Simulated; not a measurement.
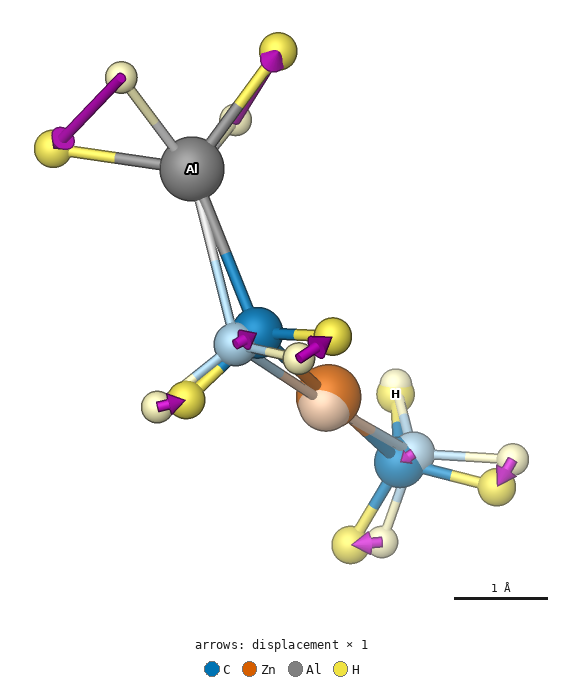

A relaxation of C₂H₇AlZn. The starting structure is drawn faded, the final one solid; purple arrows show the displacements, at their true length. The two geometries are superimposed by the best rigid fit.

The picture is a ball-and-stick view, seen from a free direction.

The start comes from GFN2-xTB.

All numbers below come from an electronic-structure code, RKS PBE0-D4/def2-TZVP. (force threshold 0.005 eV/Å; at most 150 steps)

Q: Atoms of which element are displaced furthest, and by how much?

A: Hydrogen: up to 1.86 Å, against 0.30 Å for carbon.

Q: Describe the change and its energy.

A: The energy falls by 36.0 kJ/mol in 20 accepted moves (22 points after the start). Largest force component: 1.2 eV/Å at the start, 0.00067 eV/Å at the end. The line search rejected the trial steps at points 6, 15 of the run, counted from 0. An H atom moves most after the best rigid fit: 1.86 Å. Largest moves by element: H 1.86 Å, C 0.30 Å, Zn 0.11 Å, Al 0.06 Å. Some distances before and after: C–Zn 2.071 → 1.948 Å, C–Zn 2.043 → 1.941 Å, Al–H 1.546 → 1.592 Å, Al–C 1.950 → 1.920 Å. Among the angles between lasting bonds that change: C–Al–H 130.2° → 120.5°, Zn–C–Al 104.1° → 112.6°, H–Al–H 112.8° → 118.9°. Among other motions, torsion angles change about Al–C by about 90°. The run took about 24 s of wall time on a shared GPU.

Hardware: one NVIDIA H100 GPU, with 2 threads of AMD EPYC 7R13. The host and GPU were shared, and the program was a development build.
